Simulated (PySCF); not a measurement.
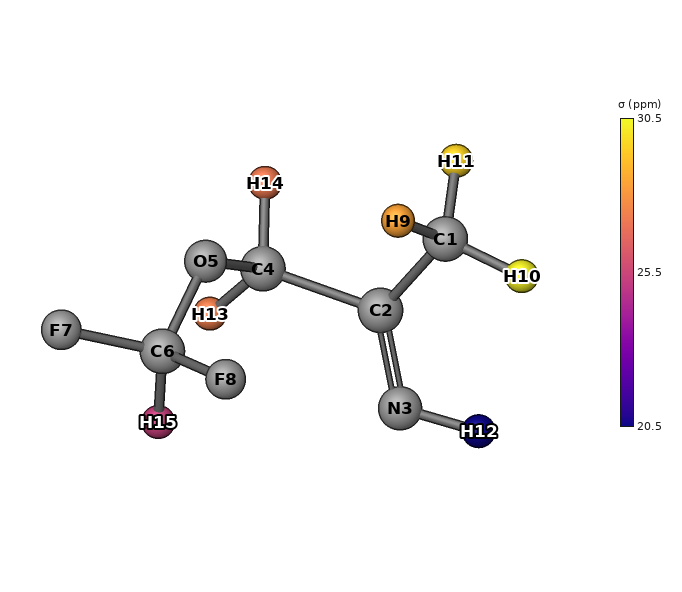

Atoms are coloured by their isotropic NMR shieldings (H only, the others grey). Geometry: a frame of a GFN2-xTB molecular-dynamics simulation, not a minimum. Method: GIAO PBE0/pcSseg-1 NMR shielding, non-relativistic, gas phase (PySCF 2.14.0).

Which H atom is the most shielded (lowest chemical shift)?

Answer. H10 (30.29 ppm).

Which H atom is the least shielded (highest chemical shift)?

Answer. H12 (20.51 ppm).

How wide is the range of H shifts?

Answer. 9.78 ppm.

List the isotropic NMR shieldings of the H atoms.

```tsv
atom	σ (ppm)
H9	28.40
H10	30.29
H11	29.63
H12	20.51
H13	27.39
H14	27.21
H15	25.33
```

Timing: the PBE0/pcSseg-1 NMR shielding run behind this (15 atoms in its input) took 54 s on one thread (processor not recorded).
